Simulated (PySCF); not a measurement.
# C₅H₅F₂O₃−: NMR shifts and electronic excitations in gas and solvents, part 2 of 2

PySCF 2.14.0. Atoms count from 0.

## Step 6: Excited states and response: CAM-B3LYP/def2-SVPD in chloroform

Job settings and geometry (Å):

```
{"job": {"kind": "uv", "xc": "CAM-B3LYP", "basis": "def2-SVPD", "solvent": "chloroform", "nstates": 6, "ntriplets": 0}, "charge": -1, "multiplicity": 1}
C      2.130198     0.910748     0.500337
C      0.983831     0.705427    -0.141772
C      0.594952    -0.604882    -0.753959
F      0.617562    -0.462091    -2.117750
F      1.528897    -1.567821    -0.475040
C     -0.770894    -1.101780    -0.314624
O     -1.743554    -0.155298    -0.545937
C     -2.265160     0.559350     0.642508
O     -1.809901     0.167264     1.719378
O     -3.056154     1.430995     0.316704
H      2.855925     0.101945     0.623229
H      2.368102     1.883431     0.938763
H      0.228562     1.486816    -0.263828
H     -0.715263    -1.341510     0.762435
H     -0.966476    -2.024752    -0.897258
```

Method: TDDFT CAM-B3LYP/def2-SVPD, vertical, IEF-PCM chloroform (non-equilibrium linear response), core orbitals frozen in the response.

Log:

```text
coarse grid: 13960 points
cycle   1  E = -617.9579427607  dE =  1.581e+00  |g| = 1.329e+00  |ddm| = 6.273e+00
cycle   2  E = -617.7689896645  dE =  1.890e-01  |g| = 1.746e+00  |ddm| = 3.415e+00
cycle   3  E = -618.2875424013  dE = -5.186e-01  |g| = 9.076e-02  |ddm| = 1.911e+00
cycle   4  E = -618.2884711117  dE = -9.287e-04  |g| = 6.764e-02  |ddm| = 1.994e-01
cycle   5  E = -618.2893046885  dE = -8.336e-04  |g| = 1.249e-02  |ddm| = 7.290e-02
cycle   6  E = -618.2893340275  dE = -2.934e-05  |g| = 4.339e-03  |ddm| = 2.530e-02
cycle   7  E = -618.2893380610  dE = -4.033e-06  |g| = 1.161e-03  |ddm| = 8.109e-03
final grid: 139736 points
cycle   8  E = -618.4063353173  dE = -3.643e-05  |g| = 4.925e-03  |ddm| = 9.498e-02
cycle   9  E = -618.4063335534  dE =  1.764e-06  |g| = 6.163e-03  |ddm| = 1.456e-02
cycle  10  E = -618.4063398206  dE = -6.267e-06  |g| = 3.828e-04  |ddm| = 5.964e-03
cycle  11  E = -618.4063398417  dE = -2.111e-08  |g| = 2.893e-04  |ddm| = 1.014e-03
cycle  12  E = -618.4063398576  dE = -1.596e-08  |g| = 9.049e-05  |ddm| = 4.302e-04
cycle  13  E = -618.4063398593  dE = -1.663e-09  |g| = 1.278e-05  |ddm| = 1.340e-04
cycle  14  E = -618.4063398593  dE = -5.502e-11  |g| = 6.546e-06  |ddm| = 4.919e-05
converged SCF energy = -618.4063398593

Static polarisability (au): isotropic 94.755, principal 80.920 95.518 107.826

Singlet excitations
state   eV       nm        f      main configurations
  1   6.7631    183.3   0.02988   H->L 0.62, H->L+1 0.09, H-2->L 0.09
  2   6.8285    181.6   0.00391   H->L+1 0.45, H->L+2 0.28
  3   6.9089    179.5   0.13560   H-2->L 0.69, H-3->L 0.12
  4   7.1692    172.9   0.00030   H->L+8 0.47, H->L 0.20
  5   7.2453    171.1   0.01880   H-1->L+1 0.40, H-1->L+2 0.27, H-1->L 0.24
  6   7.3644    168.4   0.09845   H-1->L 0.54, H-4->L 0.14, H-1->L+1 0.14
```

Run time: 67 s. Hardware: 1 thread of Arm Neoverse V1, shared host; peak memory 1.3 GiB.

Key values: HOMO -7.74 eV, LUMO 1.46 eV; lowest singlet 6.76 eV.

## Step 7: Ultraviolet spectrum: CAM-B3LYP/def2-SVPD in cyclohexane

Settings changed since step 6:

```diff
@@ -1,2 +1,2 @@
-{"job": {"kind": "uv", "xc": "CAM-B3LYP", "basis": "def2-SVPD", "solvent": "chloroform", "nstates": 6, "ntriplets": 0}, "charge": -1, "multiplicity": 1}
+{"job": {"kind": "uv", "xc": "CAM-B3LYP", "basis": "def2-SVPD", "solvent": "cyclohexane", "nstates": 6, "ntriplets": 0}, "charge": -1, "multiplicity": 1}
 C      2.130198     0.910748     0.500337
```

With the program's defaults for keys left out, this is: TDDFT CAM-B3LYP/def2-SVPD, vertical, IEF-PCM cyclohexane (non-equilibrium linear response), core orbitals frozen in the response.

Log:

```text
coarse grid: 13960 points
cycle   1  E = -617.9263498081  dE =  1.613e+00  |g| = 1.333e+00  |ddm| = 6.265e+00
cycle   2  E = -617.7286745749  dE =  1.977e-01  |g| = 1.765e+00  |ddm| = 3.349e+00
cycle   3  E = -618.2592476056  dE = -5.306e-01  |g| = 9.864e-02  |ddm| = 1.893e+00
cycle   4  E = -618.2603679071  dE = -1.120e-03  |g| = 7.252e-02  |ddm| = 2.145e-01
cycle   5  E = -618.2613312703  dE = -9.634e-04  |g| = 1.300e-02  |ddm| = 7.745e-02
cycle   6  E = -618.2613633617  dE = -3.209e-05  |g| = 4.748e-03  |ddm| = 2.706e-02
cycle   7  E = -618.2613679968  dE = -4.635e-06  |g| = 1.481e-03  |ddm| = 8.525e-03
final grid: 139736 points
cycle   8  E = -618.3783997990  dE = -3.621e-05  |g| = 5.037e-03  |ddm| = 9.492e-02
cycle   9  E = -618.3783974357  dE =  2.363e-06  |g| = 6.501e-03  |ddm| = 1.487e-02
cycle  10  E = -618.3784044869  dE = -7.051e-06  |g| = 4.907e-04  |ddm| = 6.119e-03
cycle  11  E = -618.3784045189  dE = -3.194e-08  |g| = 3.440e-04  |ddm| = 1.023e-03
cycle  12  E = -618.3784045409  dE = -2.202e-08  |g| = 8.508e-05  |ddm| = 5.120e-04
cycle  13  E = -618.3784045425  dE = -1.601e-09  |g| = 1.332e-05  |ddm| = 1.527e-04
cycle  14  E = -618.3784045425  dE = -5.389e-11  |g| = 7.082e-06  |ddm| = 5.293e-05
converged SCF energy = -618.3784045425

Static polarisability (au): isotropic 87.442, principal 74.239 88.099 99.986

Singlet excitations
state   eV       nm        f      main configurations
  1   6.3234    196.1   0.00618   H->L 0.90
  2   6.5968    187.9   0.00426   H->L+2 0.52, H->L+1 0.26, H->L+3 0.11
  3   6.6825    185.5   0.10506   H-3->L 0.58, H-2->L 0.31
  4   6.8441    181.2   0.02643   H-1->L 0.89
  5   7.0419    176.1   0.00060   H->L+8 0.29, H->L+9 0.18, H->L+12 0.10
  6   7.0640    175.5   0.00177   H-1->L+2 0.45, H-1->L+1 0.23, H-1->L+3 0.11
```

Wall time 65 s (1 thread of Arm Neoverse V1, shared host); peak memory 1.3 GiB.

This run: HOMO -6.32 eV, LUMO 2.33 eV; lowest singlet 6.32 eV.

## Step 8: Run by run: NMR shifts

Shifts (ppm) of some atoms, chosen among heavy atoms and hydrogens apart, means over like atoms, with basis size and wall time:

| run | C1 | C0 | H10 | H11 | F3 | O8 | O6 | functions | time |
| --- | --- | --- | --- | --- | --- | --- | --- | --- | --- |
| PBE0/pcSseg-1 in chloroform | 143.3 | 123.9 | 5.91 | 5.70 | -127.9 | 225.0 | 159.3 | 195 | 29 s |
| PBE0/pcSseg-1 in cyclohexane | 145.3 | 120.5 | 5.70 | 5.44 | -129.3 | 223.0 | 154.9 | 195 | 28 s |

The continuum's effect on the ground state:

```csv
solvent,ε,polarisation energy (Eh)
cyclohexane,2.02,-0.0476
chloroform,4.71,-0.0775
```

## Step 9: Comparing the runs: electronic excitations

Excitations and ground-state properties, with basis size and wall time:

```
                               run  lowest singlet (eV)  brightest (eV)      f  gap (eV)  α (Å³)  functions  time
               CAM-B3LYP/def2-SVPD                 5.62            6.32  0.055      7.90   11.84        255  88 s
 CAM-B3LYP/def2-SVPD in chloroform                 6.76            6.91  0.136      9.19   14.04        255  67 s
CAM-B3LYP/def2-SVPD in cyclohexane                 6.32            6.68  0.105      8.66   12.96        255  65 s
```

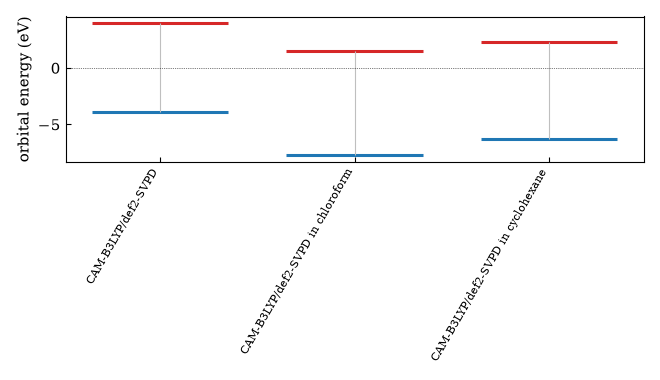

HOMO (blue) and LUMO (red) run by run.

The continuum's effect on the ground state:

```csv
solvent,ε,polarisation energy (Eh)
cyclohexane,2.02,-0.0467
chloroform,4.71,-0.0763
```

## Step 10: Outcome

The summary covers parts 1 to 2.

| quantity | value |
| --- | --- |
| point group | C1 |
| rotational constants (main isotopes) | 2.24, 0.87, 0.78 GHz |
| 13C shifts against TMS (PBE0/pcSseg-1, chloroform) | 156.4, 143.3, 125.2, 123.9, 66.8 ppm |
| 1H shifts against TMS (PBE0/pcSseg-1, chloroform, means over atoms taken as alike) | 6.48, 5.91, 5.70, 4.27 ppm |
| 19F shifts against CFCl3 (PBE0/pcSseg-1, chloroform, means over atoms taken as alike) | -127.9 ppm |
| 17O shifts against H2O (PBE0/pcSseg-1, chloroform) | 237.5, 225.0, 159.3 ppm |
| lowest singlet (CAM-B3LYP/def2-SVPD) | 5.62 eV (221 nm), f = 0.002 |
| brightest single state of those computed | state 4, 6.32 eV, f = 0.055 |
| range of the shift of O6 | 154.9 to 159.3 ppm |
| range of the lowest singlet | 5.62 to 6.76 eV |

**Reading.** The optimisation took 10 steps and gained 0.182 eV; among the close pairs (by a distance rule), C0–H10 changed most, from 1.048 to 1.094 Å. At PBE0/pcSseg-1: Shielding is most anisotropic at O8 (span 327 ppm, paramagnetic term -290 ppm). The lowest singlet, at 5.62 eV, is HOMO→LUMO 0.95 and is weak; of the 6 states computed, the strongest absorption comes from state 4 at 6.32 eV. The lowest singlet lies above −ε(HOMO); no detachment energy was computed, so the anion's states may not be bound. In ppm, O6 moves most: its shift spreads over 4.4 ppm, from 154.9 (PBE0/pcSseg-1 in cyclohexane) to 159.3 (PBE0/pcSseg-1 in chloroform). Part of that comes from the computed reference. The continuum holds electrostatics alone: no hydrogen bonds to the solvent, and the gas-phase geometry is kept. The lowest singlet runs from 5.62 eV (CAM-B3LYP/def2-SVPD) to 6.76 eV (CAM-B3LYP/def2-SVPD in chloroform), while the orbital gap spans 7.90 to 9.19 eV. The lowest state need not be the same one in every run.
